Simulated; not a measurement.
# TiC/GaN/W, plane by plane

A film of GaN between TiC and W, with empty space beyond the electrodes. The atoms were relaxed with PBE.

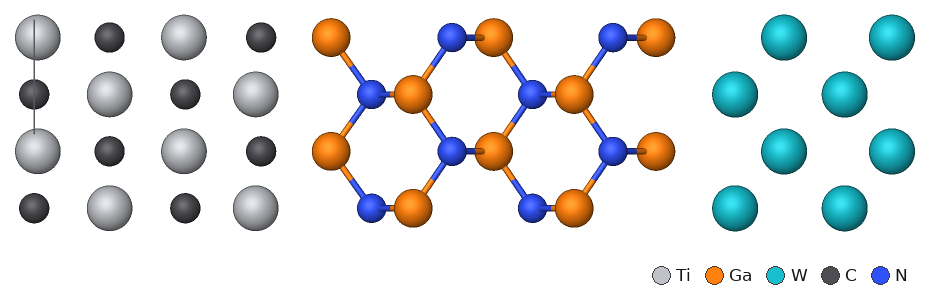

GaN has the zinc-blende structure here. Left to right the picture shows four planes of TiC, nine planes that each hold Ga or N, and four planes of W. From its first to its last plane the GaN film measures 9.18 Å. Next to it the electrodes' nearest planes stand 2.05 Å away on the left and 2.24 Å on the right. To share one net in the plane, the materials are stretched (+) or compressed (−) along the interface: TiC by +5.1 % and W by +1.5 %.

| plane | atoms | distance to the next (Å) |
| --- | --- | --- |
| 1 | 1 C and 1 Ti | 2.08 |
| 2 | 1 C and 1 Ti | 2.12 |
| 3 | 1 C and 1 Ti | 2.09 |
| 4 | 1 C and 1 Ti | 2.05 |
| 5 | 1 Ga | 1.14 |
| 6 | 1 N | 1.17 |
| 7 | 1 Ga | 1.10 |
| 8 | 1 N | 1.18 |
| 9 | 1 Ga | 1.10 |
| 10 | 1 N | 1.18 |
| 11 | 1 Ga | 1.10 |
| 12 | 1 N | 1.21 |
| 13 | 1 Ga | 2.24 |
| 14 | 1 W | 1.38 |
| 15 | 1 W | 1.71 |
| 16 | 1 W | 1.34 |
| 17 | 1 W |  |

Measured cost: 5.4 min on 8 threads of Arm Neoverse V1, shared host (relaxation of atoms, PBE, Ti4Ga5W4C4N4, 21 atoms, k-mesh 8×8×1, cutoff 420 eV).
